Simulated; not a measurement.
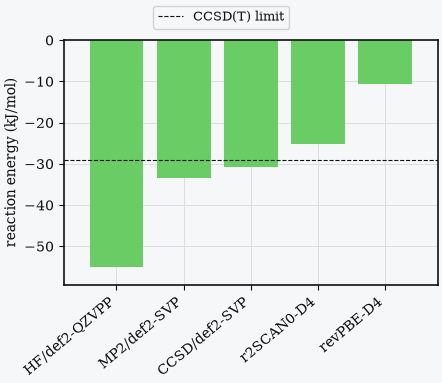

Electronic reaction energy of BSi₂H₇ (B[SiH2][SiH3]) + NH₃ (N) → BSiNH₆ (B[SiH2]N) + SiH₄ ([SiH4]) (SMILES in brackets) at several levels (functionals in def2-TZVPP unless a basis is named), isolated molecules at PBE0-D4 triple-zeta geometries, minima by their frequencies, no zero-point or thermal terms. The line is frozen-core CCSD(T) at the basis limit (MP2 extrapolated from triple and quadruple zeta, plus CCSD(T) less MP2 in a smaller set). The distance of MP2/def2-SVP and CCSD/def2-SVP to the limit includes basis error.

Q: What range do the values span, the line included?

A: From −55.1 kJ/mol (HF/def2-QZVPP) to −10.6 kJ/mol (revPBE-D4).

Q: Which level comes closest to the line (CCSD(T) limit), and which misses most?

A: Closest CCSD/def2-SVP (−30.7 kJ/mol), against −29.0 kJ/mol; farthest HF/def2-QZVPP (−55.1 kJ/mol).
